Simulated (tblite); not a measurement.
**C2H4NSb (SMILES C=C=[N][SbH2]) at GFN1-xTB**

What is the electronic atomisation energy of C2H4NSb at GFN1-xTB? 

Program for the calculation: tblite 0.8.0.

18 further runs of the same task are left out: 18 set aside as unsound or not needed.

## (1) The system as given

C2H4NSb has 8 atoms, charge 0, and is taken as a singlet. SMILES: `C=C=[N][SbH2]`. The shape was relaxed beforehand at GFN1-xTB. This is one conformer, not always the lowest.

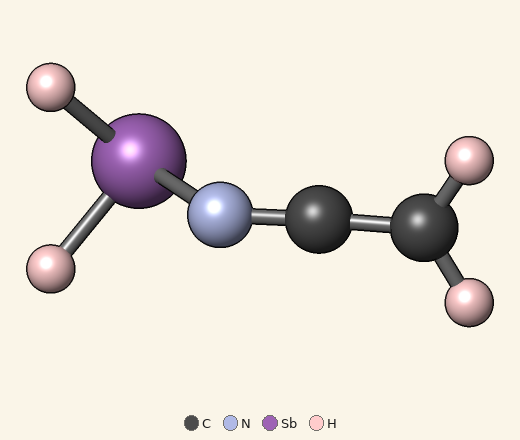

Viewed from a chosen angle; carbon dark grey, nitrogen light blue, antimony purple, hydrogen pink.

## (2) The harmonic vibrations at GFN1-xTB

File geom.xyz:

```xyz
8

C      0.045189     2.045274     0.110823
C      0.224671     0.755411    -0.007949
N      0.499761    -0.413810    -0.141438
Sb    -0.842152    -2.011896     0.078380
H      0.184274     2.547708     1.055109
H     -0.234168     2.654743    -0.734143
H     -0.207953    -2.720723    -1.324604
H      0.330377    -2.856697     0.963833
```

File job.py:

```python
import json
import numpy as np
from tblite.interface import Calculator
from tblite.interface import symbols_to_numbers
from ase.data import atomic_masses

symbols = list(map(str, np.loadtxt("geom.xyz", skiprows=2, usecols=0, dtype=str, ndmin=1)))
numbers = np.array(symbols_to_numbers(symbols))
positions = np.loadtxt("geom.xyz", skiprows=2, usecols=(1, 2, 3), ndmin=2) / 0.52917721

calculator = Calculator("GFN1-xTB", numbers, positions, charge=0, uhf=0)
calculator.set("verbosity", 0)
calculator.set("accuracy", 0.01)
res = calculator.singlepoint()
h = 0.005  # bohr
n = positions.size
H, D = np.zeros((n, n)), np.zeros((n, 3))
for a in range(n):
    g, d = [], []
    for sign in (1, -1):
        x = positions.ravel().copy()
        x[a] += sign * h
        calculator.update(x.reshape(-1, 3))
        y = calculator.singlepoint()
        g.append(y.get('gradient').ravel())
        d.append(y.get('dipole'))
    H[a], D[a] = (g[0] - g[1]) / (2 * h), (d[0] - d[1]) / (2 * h)
mass = np.repeat(atomic_masses[numbers], 3)
H = (H + H.T) / 2 / np.sqrt(np.outer(mass, mass))
# project out translations and rotations
com = positions - atomic_masses[numbers] @ positions / atomic_masses[numbers].sum()
T = [np.tile(v, len(numbers)) for v in np.eye(3)] + [np.cross(com, v).ravel() for v in np.eye(3)]
U, sv, _ = np.linalg.svd((np.array(T) * np.sqrt(mass)).T)
Q = U[:, (sv > 1e-3 * sv.max()).sum():]
w, V = np.linalg.eigh(Q.T @ H @ Q)
freq = np.sign(w) * np.sqrt(np.abs(w)) * 5140.487
inten = (((Q @ V).T / np.sqrt(mass)) @ D) ** 2
inten = inten.sum(axis=1) * 974.88
print(f"E = {res.get('energy'):.8f} Eh, max gradient {np.abs(res.get('gradient')).max():.2e} Eh/bohr")
print("mode   frequency/cm^-1   IR/(km/mol)")
for i, (v, s) in enumerate(zip(freq, inten), 1):
    print(f"{i:4d} {v:14.2f} {s:14.3f}")
zpe = freq[freq > 0].sum() / 2 / 219474.63
print(f"imaginary modes: {(freq < -10).sum()}, zero-point energy {zpe:.6f} Eh = {zpe * 627.5095:.4f} kcal/mol")
out = {k: np.asarray(res.get(k)).tolist() for k in ("energy", "gradient", "charges", "dipole", "orbital-energies", "orbital-occupations")}
out.update(symbols=symbols, positions=(positions * 0.529177210903).tolist(), frequencies=freq.tolist(), intensities=inten.tolist(), zpe=zpe)
json.dump(out, open("results.json", "w"))
```

The run is started by

```sh
$ python job.py
```

Log:

```text
E = -12.03751698 Eh, max gradient 2.73e-05 Eh/bohr
mode   frequency/cm^-1   IR/(km/mol)
   1          67.47          5.281
   2         110.16          8.282
   3         310.63          1.331
   4         359.02          9.958
   5         387.45          4.000
   6         501.86         63.583
   7         615.11        151.098
   8         637.29          7.206
   9         648.46         10.171
  10         892.61        117.475
  11         917.07         25.364
  12        1201.66          9.470
  13        1391.63         18.109
  14        1874.70        756.754
  15        1923.50        731.748
  16        2146.41        816.772
  17        3119.78          1.752
  18        3164.54          0.007
imaginary modes: 0, zero-point energy 0.046177 Eh = 28.9765 kcal/mol
```

It took 1.4 s on 1 thread of Intel Xeon at 2.50GHz (Skylake/Cascade Lake), shared host.

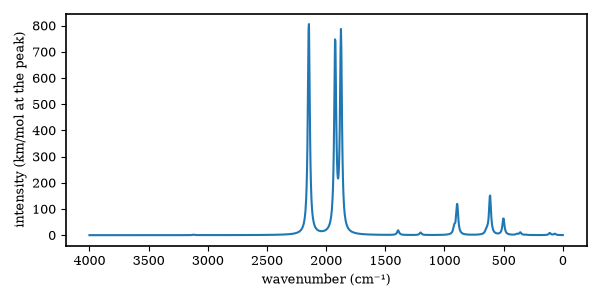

Harmonic infrared spectrum, unscaled, lines broadened by 10 cm⁻¹.

## (3) The C atom: the energy at GFN1-xTB

File xtb_job.py:

```python
# GFN1-xTB single point
import json
import numpy as np
from tblite.interface import Calculator
from tblite.interface import symbols_to_numbers

geometry = """
C      0.000000     0.000000     0.000000
"""
lines = [l.split() for l in geometry.strip().splitlines()]
symbols = [l[0] for l in lines]
numbers = np.array(symbols_to_numbers(symbols))
positions = np.array([l[1:4] for l in lines], float) / 0.529177210903

calculator = Calculator("GFN1-xTB", numbers, positions, charge=0, uhf=2)
calculator.set("verbosity", 0)
calculator.set("accuracy", 0.1)
calculator.add("spin-polarization", 1.0)
result = calculator.singlepoint()

print(f"total energy: {result.get('energy') * 627.5095:.8f} kcal/mol")
eps = np.atleast_2d(result.get("orbital-energies")) * 27.211386
occ = np.atleast_2d(result.get("orbital-occupations"))
filled = occ.sum(axis=0) if eps.shape[0] == 1 else occ[0]
homo = np.nonzero(filled > 0.5)[0].max()
print(f"HOMO {eps[0, homo]:.4f} eV")
if homo + 1 < eps.shape[1]:
    print(f"LUMO {eps[0, homo + 1]:.4f} eV, gap {eps[0, homo + 1] - eps[0, homo]:.4f} eV")
mu = result.get("dipole") * 2.541746
print(f"dipole: {np.linalg.norm(mu):.4f} D, components " + " ".join(f"{c:.4f}" for c in mu))
q = result.get("charges")
print("Charges:", " ".join(f"{s}{i + 1}={c:+.4f}" for i, (s, c) in enumerate(zip(symbols, q))))
out = {k: np.asarray(result.get(k)).tolist() for k in ("energy", "gradient", "charges", "dipole", "orbital-energies", "orbital-occupations")}
out.update(symbols=symbols, positions=(positions * 0.529177210903).tolist())
json.dump(out, open("results.json", "w"))
```

Run the same way, it converges to -1.78467 Eh (log not shown).

## (4) The H atom: the energy at GFN1-xTB

File run.py:

```python
"""GFN1-xTB single point with ASE"""
import json
import numpy as np
from ase import Atoms
from ase.units import Bohr
from tblite.ase import TBLite
from ase.units import kcal, mol as mol_
from ase.units import Debye

system = Atoms(["H"], positions=Bohr * np.array([
    [0.000000, 0.000000, 0.000000],
]))
start = system.get_positions()

system.calc = TBLite(
    method="GFN1-xTB",
    multiplicity=2,
    accuracy=0.1,
    spin_polarization=1.0,
)
print(f"E: {system.get_potential_energy() / (kcal / mol_):.6f} kcal/mol")
print(f"Dipole: {np.linalg.norm(system.get_dipole_moment()) / Debye:.4f} D")
for a, q in zip(system, system.get_charges()):
    print(f"{a.symbol}{a.index + 1} {q:+.4f}")
json.dump(dict(energy=system.get_potential_energy(), forces=system.get_forces().tolist(), dipole=system.get_dipole_moment().tolist(), charges=system.get_charges().tolist(),
               symbols=system.get_chemical_symbols(), start=start.tolist(), final=system.positions.tolist()), open("results.json", "w"))
```

Run the same way, it converges to -0.43724 Eh (log not shown).

## (5) The N atom: a single-point energy at GFN1-xTB

File script.py:

```python
# GFN1-xTB single point with ASE
import json
import numpy as np
from ase import Atoms
from tblite.ase import TBLite
from ase.units import Hartree
from ase.units import Debye

mol = Atoms(
    symbols=["N"],
    positions=[
        [0.000000, 0.000000, 0.000000],
    ],
)
start = mol.get_positions()

mol.calc = TBLite(
    method="GFN1-xTB",
    multiplicity=4,
    accuracy=0.1,
    spin_polarization=1.0,
)
print(f"Energy: {mol.get_potential_energy() / Hartree:.6f} Eh")
print(f"Dipole: {np.linalg.norm(mol.get_dipole_moment()) / Debye:.4f} D")
print("Charges:", np.round(mol.get_charges(), 4))
json.dump(dict(energy=mol.get_potential_energy(), forces=mol.get_forces().tolist(), dipole=mol.get_dipole_moment().tolist(), charges=mol.get_charges().tolist(),
               symbols=mol.get_chemical_symbols(), start=start.tolist(), final=mol.positions.tolist()), open("results.json", "w"))
```

Run the same way, it converges to -3.00978 Eh (log not shown).

## (6) The Sb atom: a single-point energy at GFN1-xTB

File xtb_job.py:

```python
import json
import numpy as np
from tblite.interface import Calculator

symbols = ["Sb"]
numbers = np.array([51])
positions = np.array([  # bohr
    [0.000000, 0.000000, 0.000000],
])

calculator = Calculator("GFN1-xTB", numbers, positions, charge=0, uhf=3)
calculator.set("verbosity", 0)
calculator.set("accuracy", 0.1)
calculator.add("spin-polarization", 1.0)
res = calculator.singlepoint()

print(f"Energy: {res.get('energy') * 627.5095:.8f} kcal/mol")
eps = np.atleast_2d(res.get("orbital-energies")) * 27.211386
occ = np.atleast_2d(res.get("orbital-occupations"))
filled = occ.sum(axis=0) if eps.shape[0] == 1 else occ[0]
homo = np.nonzero(filled > 0.5)[0].max()
print(f"HOMO {eps[0, homo]:.4f} eV")
if homo + 1 < eps.shape[1]:
    print(f"LUMO {eps[0, homo + 1]:.4f} eV, gap {eps[0, homo + 1] - eps[0, homo]:.4f} eV")
mu = res.get("dipole") * 2.541746
print(f"dipole: {np.linalg.norm(mu):.4f} D, components " + " ".join(f"{c:.4f}" for c in mu))
q = res.get("charges")
print("Charges:", " ".join(f"{s}{i + 1}={c:+.4f}" for i, (s, c) in enumerate(zip(symbols, q))))
out = {k: np.asarray(res.get(k)).tolist() for k in ("energy", "gradient", "charges", "dipole", "orbital-energies", "orbital-occupations")}
out.update(symbols=symbols, positions=(positions * 0.529177210903).tolist())
json.dump(out, open("results.json", "w"))
```

Run the same way, it converges to -2.40093 Eh (log not shown).

## (7) Results

Level: GFN1-xTB.

| quantity | value |
| --- | --- |
| molecule: total energy | -12.03752 Eh |
| molecule: dipole moment | 3.70 D |
| molecule: HOMO energy | -10.40 eV |
| molecule: LUMO energy | -6.73 eV |
| molecule: HOMO–LUMO gap | 3.67 eV |
| molecule: largest force on an atom | 0.002 eV/Å |
| molecule: lowest harmonic wavenumber | 67 cm⁻¹ |
| molecule: highest harmonic wavenumber | 3165 cm⁻¹ |
| molecule: zero-point energy | 121.2 kJ/mol |
| C atom: total energy | -1.78467 Eh |
| C atom: dipole moment | 0.00 D |
| C atom: HOMO energy (as the program lists it) | -11.29 eV |
| C atom: largest force on an atom | 0.000 eV/Å |
| H atom: total energy | -0.43724 Eh |
| H atom: dipole moment | 0.00 D |
| H atom: largest force on an atom | 0.000 eV/Å |
| N atom: total energy | -3.00978 Eh |
| N atom: dipole moment | 0.00 D |
| N atom: largest force on an atom | 0.000 eV/Å |
| Sb atom: total energy | -2.40093 Eh |
| Sb atom: dipole moment | 0.00 D |
| Sb atom: HOMO energy (as the program lists it) | -8.49 eV |
| Sb atom: LUMO energy (as the program lists it) | -2.90 eV |
| Sb atom: largest force on an atom | 0.000 eV/Å |
| electronic atomisation energy | 35.606 eV |

In words: Taking the molecule apart into free atoms costs 35.61 eV (3435 kJ/mol), before zero-point energy and without spin-orbit coupling. Tight-binding and semi-empirical models aren't fitted to free atoms, so this value can be far from the true one. All 18 modes (molecule) are real, so the shape is a minimum at this level. Mulliken charges (molecule) run from -0.35 on N3 to +0.33 on Sb4.
